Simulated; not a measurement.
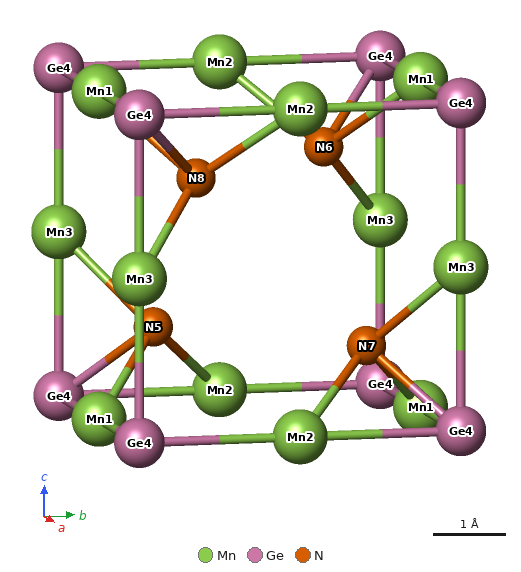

This is the input geometry for a relaxation of solid Mn₃GeN₄ (built on the VCu3S4 type) (coarse preliminary run). Style: ball-and-stick. Shown: the cell of the calculation, slightly off an axis.

Case: VCu3S4 type (P-43m, No. 215).

These are results of an electronic-structure code, DFT PBE, scalar-relativistic, plane waves, PAW, not measurements.

Input file:
```yaml
crystal:
  lattice:
    - [4.6060053857, 0.0, 0.0]
    - [0.0, 4.6060053857, 0.0]
    - [0.0, 0.0, 4.6060053857]
  atoms:
    - { symbol: Mn, position: [0.5, 0.0, 0.0], spin: 2.52 }
    - { symbol: Mn, position: [0.0, 0.5, 0.0], spin: 2.52 }
    - { symbol: Mn, position: [0.0, 0.0, 0.5], spin: 2.52 }
    - { symbol: Ge, position: [0.0, 0.0, 0.0] }
    - { symbol: "N", position: [0.235, 0.235, 0.235] }
    - { symbol: "N", position: [0.235, 0.765, 0.765] }
    - { symbol: "N", position: [0.765, 0.765, 0.235] }
    - { symbol: "N", position: [0.765, 0.235, 0.765] }
basis:
  ecutwfc: 420
kpoints:
  mp_grid: { grid: [4, 4, 4] }
hamiltonian:
  xc: pbe
scf:
  occupations: { method: gaussian, width: 0.1 }
  lower_state_search: "off"
output:
  forces: true
  stress: true
  eigenvalues: true
  populations: true
magnetization:
  spin_polarized: true
relax:
  adjacent_minimum: "off"
  f_tol: 0.04
  max_steps: 70
  cell: { stress_tol: 0.4 }
```

Command:
```bash
dft run input.yaml --threads 1 --pin off --max-ram 2560MiB --backend cpu --events-out ev --progress --plain --runs-dir out
```

### Where does the relaxation end?

Over 2 accepted moves (3 points after the start) the energy falls by 12.1 meV per atom. The largest force component goes from 0.54 to 0.023 eV/Å. Pressure: 5.80 GPa at the start and 0.04 GPa at the end. The SCF was repeated once at an unchanged geometry on a basis and grid sized afresh for the cell, which shifted the energy by 0.4 meV per atom at most. The largest moves relative to the cell, 0.041 Å, are those of N5, N6, N7 and N8. N5 goes along [1 1 1]. Mn and Ge stay in place. The volume changes by +1.0 %, with a = b = c 4.606 → 4.621 Å (+0.3 %). Among the contacts that change: Ge4–N5 1.875 → 1.922 Å, Mn1–N5 1.958 → 1.976 Å, Mn1–Ge4 2.303 → 2.311 Å. Among the angles between lasting bonds that change: N5–Mn1–N6 102.9° → 105.2°. The space group stays P-43m (No. 215). The program noted that the starting moments weren't kept. The run may lie on a higher electronic state than the lowest, so the end point isn't shown to be the ground-state structure. Cost: 2.4 min on 1 thread of Arm Neoverse V1 (shared host), peak memory 0.55 GiB.

The structure at the end:

```
Mn Ge N
1.0
     4.62104    0.00000    0.00000
     0.00000    4.62104    0.00000
     0.00000    0.00000    4.62104
Mn Ge N
3 1 4
Cartesian
  2.3105 0.0000 0.0000
  0.0000 2.3105 0.0000
  0.0000 0.0000 2.3105
  0.0000 0.0000 0.0000
  1.1096 1.1096 1.1096
  1.1096 3.5114 3.5114
  3.5114 3.5114 1.1096
  3.5114 1.1096 3.5114
```
